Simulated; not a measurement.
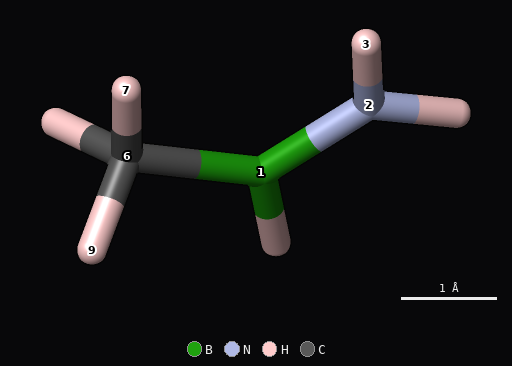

*The structure as given in the input (stick view, seen at a tilt; atoms are numbered from 1 in the order of the input).*

Bond lengths as drawn: B–C 1.58 Å, B–H 1.21 Å, B–N 1.41 Å, C–H 1.11 Å and H–N 1.02 Å.

# Molecular dynamics of CH₆BN (part 1 of 3)

- system: CH₆BN
- method: RKS PBE/6-31G

It belongs to a series of runs on one base structure; here: dynamics from the start. Figures and captions count atoms from 1; the log counts them from 0 in places.

### The input
```yaml
crystal:
  periodic: [false, false, false]
  atoms:
    - { symbol: B, position_ang: [-0.058227, 0.209273, 0.08902] }
    - { symbol: "N", position_ang: [0.036151, -0.175631, 1.440128] }
    - { symbol: H, position_ang: [-0.738615, -0.601891, 1.948112] }
    - { symbol: H, position_ang: [0.881033, -0.053039, 1.994248] }
    - { symbol: H, position_ang: [0.927518, 0.70595, -0.40923] }
    - { symbol: C, position_ang: [-1.382728, 0.008755, -0.746766] }
    - { symbol: H, position_ang: [-2.208469, -0.463212, -0.182098] }
    - { symbol: H, position_ang: [-1.746639, 0.981458, -1.131664] }
    - { symbol: H, position_ang: [-1.184623, -0.611664, -1.642451] }
basis:
  gaussian: { orbitals: "6-31G" }
hamiltonian:
  xc: pbe
md:
  timestep: 0.5
  n_steps: 150
  ensemble: nvt_nose_hoover
  temperature: 300.0
  initial_velocities: maxwell_boltzmann
  seed: 521506
  nose_hoover: { tau: 100.0, chain_length: 3 }
```

Run on 1 thread of Arm Neoverse N1, 24 GiB of memory available, shared host.

Run as:
```bash
dft run input.yaml --threads 1 --pin off --max-ram 2048MiB --backend cpu --events-out ev --progress --plain --runs-dir out
```

### The program's output
```
Engine: dft, aarch64-unknown-linux-gnu
Functional definition: PBE
  parameter kappa = 0.804
  parameter beta = 0.06672455060314922
  exchange = pbe_x(kappa = kappa, mu = beta*pi^2/3)
  correlation = pbe_c(beta = beta)
618 factors; integrals over basis functions are off by at most 2.2e-4 eV
mean field evaluation 1: about -3287.1984 eV, gradient 6.6e1 eV
mean field evaluation 2: about -3269.3765 eV, gradient 1.0e2 eV
mean field evaluation 4: about -3296.8885 eV, gradient 5.9e0 eV
mean field evaluation 8: about -3296.9700 eV, gradient 3.9e-2 eV
mean field -3296.97002645 eV, -121.1614137054 hartree, gradient 4.6e-5 eV, S^2 0.000000; 0 other end points of the search recorded, 0 dependent functions left out
the calculation of the forces begins
reference -3296.97004827 eV, -121.1614145075 hartree; 12, 12 occupied and 27, 27 virtual orbitals, 618 factors
md step     0: t =     0.00 fs  T =   300.0 K  F+E_penalty+E_count = -3296.97002645 eV  E_kin = 0.271446 eV  conserved = -3296.69858045 eV  (21 SCF iters)
these checks for a lower state are left out or cut short: starts, cluster_reference, orbital_swaps, neighbouring_geometries, increment
618 factors; integrals over basis functions are off by at most 2.2e-4 eV
mean field evaluation 16: about -3296.9559 eV, gradient 5.0e-2 eV
mean field -3296.95589124 eV, -121.1608942460 hartree, gradient 5.7e-5 eV, S^2 0.000000; 0 other end points of the search recorded, 0 dependent functions left out
the calculation of the forces begins
reference -3296.95591300 eV, -121.1608950458 hartree; 12, 12 occupied and 27, 27 virtual orbitals, 618 factors
md step     1: t =     0.50 fs  T =   284.9 K  F+E_penalty+E_count = -3296.95589124 eV  E_kin = 0.257776 eV  conserved = -3296.69811512 eV  (23 SCF iters)
[... from here on the SCF iterations and repeated set-up lines of each step are left out, up to the last step ...]
md step     2: t =     1.00 fs  T =   245.6 K  F+E_penalty+E_count = -3296.91952291 eV  E_kin = 0.222240 eV  conserved = -3296.69728372 eV  (23 SCF iters)
md step     3: t =     1.50 fs  T =   195.8 K  F+E_penalty+E_count = -3296.87354370 eV  E_kin = 0.177159 eV  conserved = -3296.69638806 eV  (23 SCF iters)
md step     4: t =     2.00 fs  T =   150.5 K  F+E_penalty+E_count = -3296.83187998 eV  E_kin = 0.136213 eV  conserved = -3296.69567499 eV  (23 SCF iters)
md step     5: t =     2.50 fs  T =   122.0 K  F+E_penalty+E_count = -3296.80572492 eV  E_kin = 0.110418 eV  conserved = -3296.69532107 eV  (23 SCF iters)
md step     6: t =     3.00 fs  T =   116.3 K  F+E_penalty+E_count = -3296.80065167 eV  E_kin = 0.105265 eV  conserved = -3296.69541026 eV  (20 SCF iters)
md step     7: t =     3.50 fs  T =   131.9 K  F+E_penalty+E_count = -3296.81525558 eV  E_kin = 0.119377 eV  conserved = -3296.69591512 eV  (23 SCF iters)
md step     8: t =     4.00 fs  T =   160.2 K  F+E_penalty+E_count = -3296.84160692 eV  E_kin = 0.144959 eV  conserved = -3296.69670267 eV  (23 SCF iters)
md step     9: t =     4.50 fs  T =   187.8 K  F+E_penalty+E_count = -3296.86743015 eV  E_kin = 0.169957 eV  conserved = -3296.69755434 eV  (23 SCF iters)
md step    10: t =     5.00 fs  T =   200.7 K  F+E_penalty+E_count = -3296.87969885 eV  E_kin = 0.181634 eV  conserved = -3296.69817861 eV  (23 SCF iters)
md step    11: t =     5.50 fs  T =   189.2 K  F+E_penalty+E_count = -3296.86933205 eV  E_kin = 0.171231 eV  conserved = -3296.69825015 eV  (23 SCF iters)
md step    12: t =     6.00 fs  T =   153.3 K  F+E_penalty+E_count = -3296.83614009 eV  E_kin = 0.138754 eV  conserved = -3296.69756919 eV  (23 SCF iters)
md step    13: t =     6.50 fs  T =   105.3 K  F+E_penalty+E_count = -3296.79144056 eV  E_kin = 0.095313 eV  conserved = -3296.69633871 eV  (23 SCF iters)
md step    14: t =     7.00 fs  T =    65.7 K  F+E_penalty+E_count = -3296.75443976 eV  E_kin = 0.059414 eV  conserved = -3296.69525887 eV  (23 SCF iters)
md step    15: t =     7.50 fs  T =    51.7 K  F+E_penalty+E_count = -3296.74160047 eV  E_kin = 0.046787 eV  conserved = -3296.69506292 eV  (21 SCF iters)
md step    16: t =     8.00 fs  T =    66.8 K  F+E_penalty+E_count = -3296.75596531 eV  E_kin = 0.060416 eV  conserved = -3296.69581766 eV  (24 SCF iters)
md step    17: t =     8.50 fs  T =    99.0 K  F+E_penalty+E_count = -3296.78614247 eV  E_kin = 0.089561 eV  conserved = -3296.69687980 eV  (24 SCF iters)
md step    18: t =     9.00 fs  T =   130.8 K  F+E_penalty+E_count = -3296.81555490 eV  E_kin = 0.118330 eV  conserved = -3296.69756797 eV  (24 SCF iters)
md step    19: t =     9.50 fs  T =   149.7 K  F+E_penalty+E_count = -3296.83267759 eV  E_kin = 0.135409 eV  conserved = -3296.69767042 eV  (23 SCF iters)
md step    20: t =    10.00 fs  T =   152.4 K  F+E_penalty+E_count = -3296.83477302 eV  E_kin = 0.137869 eV  conserved = -3296.69737117 eV  (23 SCF iters)
md step    21: t =    10.50 fs  T =   142.8 K  F+E_penalty+E_count = -3296.82562623 eV  E_kin = 0.129219 eV  conserved = -3296.69694258 eV  (23 SCF iters)
md step    22: t =    11.00 fs  T =   127.8 K  F+E_penalty+E_count = -3296.81154963 eV  E_kin = 0.115591 eV  conserved = -3296.69655915 eV  (23 SCF iters)
md step    23: t =    11.50 fs  T =   113.8 K  F+E_penalty+E_count = -3296.79857145 eV  E_kin = 0.102955 eV  conserved = -3296.69627867 eV  (23 SCF iters)
md step    24: t =    12.00 fs  T =   106.0 K  F+E_penalty+E_count = -3296.79130651 eV  E_kin = 0.095926 eV  conserved = -3296.69610182 eV  (23 SCF iters)
md step    25: t =    12.50 fs  T =   107.7 K  F+E_penalty+E_count = -3296.79272460 eV  E_kin = 0.097467 eV  conserved = -3296.69603970 eV  (23 SCF iters)
md step    26: t =    13.00 fs  T =   120.0 K  F+E_penalty+E_count = -3296.80386744 eV  E_kin = 0.108575 eV  conserved = -3296.69614273 eV  (24 SCF iters)
md step    27: t =    13.50 fs  T =   141.0 K  F+E_penalty+E_count = -3296.82309888 eV  E_kin = 0.127559 eV  conserved = -3296.69647129 eV  (23 SCF iters)
md step    28: t =    14.00 fs  T =   165.1 K  F+E_penalty+E_count = -3296.84535485 eV  E_kin = 0.149378 eV  conserved = -3296.69700805 eV  (23 SCF iters)
md step    29: t =    14.50 fs  T =   183.7 K  F+E_penalty+E_count = -3296.86266923 eV  E_kin = 0.166251 eV  conserved = -3296.69756654 eV  (23 SCF iters)
md step    30: t =    15.00 fs  T =   188.6 K  F+E_penalty+E_count = -3296.86719913 eV  E_kin = 0.170672 eV  conserved = -3296.69780314 eV  (23 SCF iters)
md step    31: t =    15.50 fs  T =   177.2 K  F+E_penalty+E_count = -3296.85634228 eV  E_kin = 0.160319 eV  conserved = -3296.69742810 eV  (23 SCF iters)
md step    32: t =    16.00 fs  T =   156.5 K  F+E_penalty+E_count = -3296.83666759 eV  E_kin = 0.141647 eV  conserved = -3296.69654683 eV  (23 SCF iters)
md step    33: t =    16.50 fs  T =   141.2 K  F+E_penalty+E_count = -3296.82185527 eV  E_kin = 0.127725 eV  conserved = -3296.69576757 eV  (24 SCF iters)
md step    34: t =    17.00 fs  T =   143.2 K  F+E_penalty+E_count = -3296.82357973 eV  E_kin = 0.129591 eV  conserved = -3296.69573568 eV  (24 SCF iters)
md step    35: t =    17.50 fs  T =   163.1 K  F+E_penalty+E_count = -3296.84221608 eV  E_kin = 0.147611 eV  conserved = -3296.69647370 eV  (23 SCF iters)
md step    36: t =    18.00 fs  T =   189.2 K  F+E_penalty+E_count = -3296.86650971 eV  E_kin = 0.171151 eV  conserved = -3296.69737159 eV  (23 SCF iters)
md step    37: t =    18.50 fs  T =   206.4 K  F+E_penalty+E_count = -3296.88236770 eV  E_kin = 0.186722 eV  conserved = -3296.69782340 eV  (23 SCF iters)
md step    38: t =    19.00 fs  T =   206.3 K  F+E_penalty+E_count = -3296.88197702 eV  E_kin = 0.186651 eV  conserved = -3296.69767887 eV  (23 SCF iters)
md step    39: t =    19.50 fs  T =   190.0 K  F+E_penalty+E_count = -3296.86654578 eV  E_kin = 0.171911 eV  conserved = -3296.69715841 eV  (22 SCF iters)
md step    40: t =    20.00 fs  T =   165.2 K  F+E_penalty+E_count = -3296.84338256 eV  E_kin = 0.149498 eV  conserved = -3296.69656563 eV  (23 SCF iters)
md step    41: t =    20.50 fs  T =   141.5 K  F+E_penalty+E_count = -3296.82134937 eV  E_kin = 0.128055 eV  conserved = -3296.69611389 eV  (23 SCF iters)
md step    42: t =    21.00 fs  T =   126.5 K  F+E_penalty+E_count = -3296.80743242 eV  E_kin = 0.114476 eV  conserved = -3296.69589984 eV  (23 SCF iters)
md step    43: t =    21.50 fs  T =   124.0 K  F+E_penalty+E_count = -3296.80504996 eV  E_kin = 0.112174 eV  conserved = -3296.69593879 eV  (24 SCF iters)
md step    44: t =    22.00 fs  T =   133.4 K  F+E_penalty+E_count = -3296.81368170 eV  E_kin = 0.120671 eV  conserved = -3296.69620050 eV  (23 SCF iters)
md step    45: t =    22.50 fs  T =   150.3 K  F+E_penalty+E_count = -3296.82931174 eV  E_kin = 0.136020 eV  conserved = -3296.69662413 eV  (23 SCF iters)
md step    46: t =    23.00 fs  T =   167.8 K  F+E_penalty+E_count = -3296.84543732 eV  E_kin = 0.151817 eV  conserved = -3296.69711636 eV  (23 SCF iters)
md step    47: t =    23.50 fs  T =   177.7 K  F+E_penalty+E_count = -3296.85464795 eV  E_kin = 0.160787 eV  conserved = -3296.69753874 eV  (23 SCF iters)
md step    48: t =    24.00 fs  T =   173.6 K  F+E_penalty+E_count = -3296.85091376 eV  E_kin = 0.157078 eV  conserved = -3296.69770272 eV  (23 SCF iters)
md step    49: t =    24.50 fs  T =   153.8 K  F+E_penalty+E_count = -3296.83254404 eV  E_kin = 0.139172 eV  conserved = -3296.69741776 eV  (23 SCF iters)
md step    50: t =    25.00 fs  T =   124.3 K  F+E_penalty+E_count = -3296.80490197 eV  E_kin = 0.112448 eV  conserved = -3296.69665437 eV  (23 SCF iters)
md step    51: t =    25.50 fs  T =    98.3 K  F+E_penalty+E_count = -3296.78038523 eV  E_kin = 0.088963 eV  conserved = -3296.69575034 eV  (23 SCF iters)
md step    52: t =    26.00 fs  T =    90.7 K  F+E_penalty+E_count = -3296.77294714 eV  E_kin = 0.082045 eV  conserved = -3296.69534149 eV  (24 SCF iters)
md step    53: t =    26.50 fs  T =   107.6 K  F+E_penalty+E_count = -3296.78866732 eV  E_kin = 0.097402 eV  conserved = -3296.69582424 eV  (23 SCF iters)
md step    54: t =    27.00 fs  T =   141.4 K  F+E_penalty+E_count = -3296.82012017 eV  E_kin = 0.127947 eV  conserved = -3296.69688669 eV  (23 SCF iters)
md step    55: t =    27.50 fs  T =   174.7 K  F+E_penalty+E_count = -3296.85091238 eV  E_kin = 0.158038 eV  conserved = -3296.69778763 eV  (23 SCF iters)
md step    56: t =    28.00 fs  T =   191.9 K  F+E_penalty+E_count = -3296.86652716 eV  E_kin = 0.173636 eV  conserved = -3296.69803960 eV  (23 SCF iters)
md step    57: t =    28.50 fs  T =   187.5 K  F+E_penalty+E_count = -3296.86189840 eV  E_kin = 0.169616 eV  conserved = -3296.69767844 eV  (23 SCF iters)
md step    58: t =    29.00 fs  T =   165.8 K  F+E_penalty+E_count = -3296.84145706 eV  E_kin = 0.150060 eV  conserved = -3296.69702598 eV  (23 SCF iters)
md step    59: t =    29.50 fs  T =   137.1 K  F+E_penalty+E_count = -3296.81461319 eV  E_kin = 0.124062 eV  conserved = -3296.69638404 eV  (22 SCF iters)
md step    60: t =    30.00 fs  T =   111.8 K  F+E_penalty+E_count = -3296.79111523 eV  E_kin = 0.101202 eV  conserved = -3296.69591591 eV  (23 SCF iters)
md step    61: t =    30.50 fs  T =    98.1 K  F+E_penalty+E_count = -3296.77829013 eV  E_kin = 0.088763 eV  conserved = -3296.69567739 eV  (24 SCF iters)
md step    62: t =    31.00 fs  T =   100.1 K  F+E_penalty+E_count = -3296.77993245 eV  E_kin = 0.090544 eV  conserved = -3296.69568062 eV  (24 SCF iters)
md step    63: t =    31.50 fs  T =   117.7 K  F+E_penalty+E_count = -3296.79597642 eV  E_kin = 0.106500 eV  conserved = -3296.69592789 eV  (24 SCF iters)
md step    64: t =    32.00 fs  T =   146.7 K  F+E_penalty+E_count = -3296.82245934 eV  E_kin = 0.132705 eV  conserved = -3296.69640341 eV  (24 SCF iters)
md step    65: t =    32.50 fs  T =   178.8 K  F+E_penalty+E_count = -3296.85188143 eV  E_kin = 0.161740 eV  conserved = -3296.69703746 eV  (24 SCF iters)
md step    66: t =    33.00 fs  T =   203.4 K  F+E_penalty+E_count = -3296.87447493 eV  E_kin = 0.184000 eV  conserved = -3296.69766507 eV  (23 SCF iters)
md step    67: t =    33.50 fs  T =   210.5 K  F+E_penalty+E_count = -3296.88093460 eV  E_kin = 0.190426 eV  conserved = -3296.69801988 eV  (23 SCF iters)
md step    68: t =    34.00 fs  T =   195.1 K  F+E_penalty+E_count = -3296.86655387 eV  E_kin = 0.176558 eV  conserved = -3296.69782585 eV  (23 SCF iters)
md step    69: t =    34.50 fs  T =   161.7 K  F+E_penalty+E_count = -3296.83521265 eV  E_kin = 0.146309 eV  conserved = -3296.69701744 eV  (23 SCF iters)
md step    70: t =    35.00 fs  T =   124.2 K  F+E_penalty+E_count = -3296.79994230 eV  E_kin = 0.112340 eV  conserved = -3296.69594656 eV  (23 SCF iters)
md step    71: t =    35.50 fs  T =   100.1 K  F+E_penalty+E_count = -3296.77733619 eV  E_kin = 0.090602 eV  conserved = -3296.69526265 eV  (23 SCF iters)
md step    72: t =    36.00 fs  T =   100.8 K  F+E_penalty+E_count = -3296.77790372 eV  E_kin = 0.091205 eV  conserved = -3296.69539546 eV  (23 SCF iters)
md step    73: t =    36.50 fs  T =   124.3 K  F+E_penalty+E_count = -3296.79978069 eV  E_kin = 0.112503 eV  conserved = -3296.69616653 eV  (22 SCF iters)
md step    74: t =    37.00 fs  T =   158.4 K  F+E_penalty+E_count = -3296.83119536 eV  E_kin = 0.143314 eV  conserved = -3296.69701553 eV  (22 SCF iters)
md step    75: t =    37.50 fs  T =   188.5 K  F+E_penalty+E_count = -3296.85863859 eV  E_kin = 0.170561 eV  conserved = -3296.69751683 eV  (22 SCF iters)
md step    76: t =    38.00 fs  T =   205.2 K  F+E_penalty+E_count = -3296.87346605 eV  E_kin = 0.185663 eV  conserved = -3296.69759279 eV  (22 SCF iters)
md step    77: t =    38.50 fs  T =   205.9 K  F+E_penalty+E_count = -3296.87354131 eV  E_kin = 0.186326 eV  conserved = -3296.69737379 eV  (22 SCF iters)
md step    78: t =    39.00 fs  T =   193.5 K  F+E_penalty+E_count = -3296.86158257 eV  E_kin = 0.175094 eV  conserved = -3296.69700958 eV  (22 SCF iters)
md step    79: t =    39.50 fs  T =   173.7 K  F+E_penalty+E_count = -3296.84291749 eV  E_kin = 0.157173 eV  conserved = -3296.69660204 eV  (22 SCF iters)
md step    80: t =    40.00 fs  T =   153.3 K  F+E_penalty+E_count = -3296.82378777 eV  E_kin = 0.138722 eV  conserved = -3296.69622612 eV  (23 SCF iters)
md step    81: t =    40.50 fs  T =   138.7 K  F+E_penalty+E_count = -3296.81004076 eV  E_kin = 0.125517 eV  conserved = -3296.69595830 eV  (23 SCF iters)
md step    82: t =    41.00 fs  T =   134.5 K  F+E_penalty+E_count = -3296.80584932 eV  E_kin = 0.121667 eV  conserved = -3296.69587693 eV  (23 SCF iters)
md step    83: t =    41.50 fs  T =   141.9 K  F+E_penalty+E_count = -3296.81247122 eV  E_kin = 0.128395 eV  conserved = -3296.69603777 eV  (23 SCF iters)
md step    84: t =    42.00 fs  T =   158.3 K  F+E_penalty+E_count = -3296.82743712 eV  E_kin = 0.143259 eV  conserved = -3296.69643391 eV  (23 SCF iters)
md step    85: t =    42.50 fs  T =   177.3 K  F+E_penalty+E_count = -3296.84477781 eV  E_kin = 0.160413 eV  conserved = -3296.69695377 eV  (23 SCF iters)
md step    86: t =    43.00 fs  T =   190.6 K  F+E_penalty+E_count = -3296.85687975 eV  E_kin = 0.172467 eV  conserved = -3296.69737042 eV  (23 SCF iters)
md step    87: t =    43.50 fs  T =   192.2 K  F+E_penalty+E_count = -3296.85799652 eV  E_kin = 0.173918 eV  conserved = -3296.69742391 eV  (23 SCF iters)
md step    88: t =    44.00 fs  T =   182.0 K  F+E_penalty+E_count = -3296.84801980 eV  E_kin = 0.164722 eV  conserved = -3296.69702601 eV  (23 SCF iters)
md step    89: t =    44.50 fs  T =   167.0 K  F+E_penalty+E_count = -3296.83346803 eV  E_kin = 0.151110 eV  conserved = -3296.69644677 eV  (23 SCF iters)
```

The PBE/6-31G dynamics run behind this (9 atoms in its input) took 4.8 min of wall time on one thread of Arm Neoverse N1. The machine was shared, so the time is rough. The program was a development build.
